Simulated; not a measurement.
# A vibronic line shape

A model of a colour centre with displaced harmonic modes; the modes are chosen for illustration and stand for no material. The left panel shows two vibrations and how strongly an electronic transition excites each, the right one the spectrum that follows, at 150 K, 400 K and 600 K. The transition without any vibration lies at 3.850 eV (dashed).

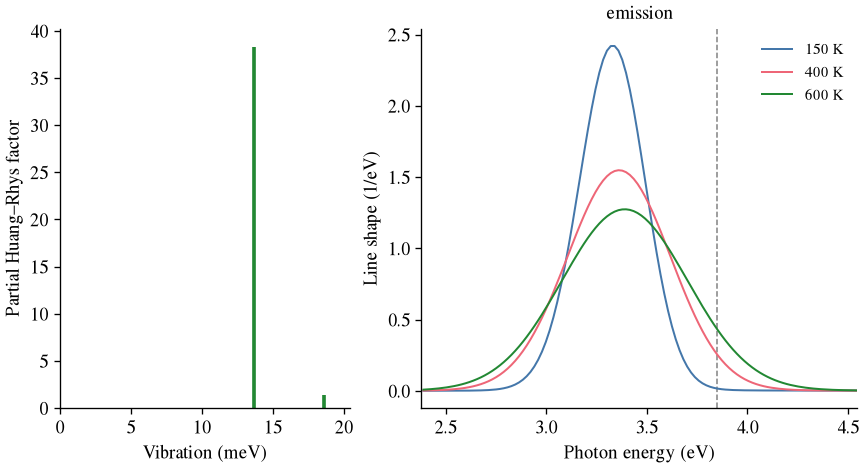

The Huang–Rhys factors add up to 39.66, the mean number of quanta that the transition leaves behind at low temperature. The mode at 13.7 meV carries the largest part of the relaxation energy, which is 0.55 eV in all. At absolute zero the zero-phonon line has a share exp(−39.66) = 6.0 × 10⁻¹⁸ of the line shape, before the factor of the photon energy that emission and absorption add, so the spectrum is all sideband. From 150 K to 600 K the emission's width at half height goes from 361 to 722 meV.

Unless a measurement is named, the values are calculated.

Cost of the run (sum-sidebands (post-processing)): 0.36 s of wall time on 1 thread of Arm Neoverse N1, shared host.
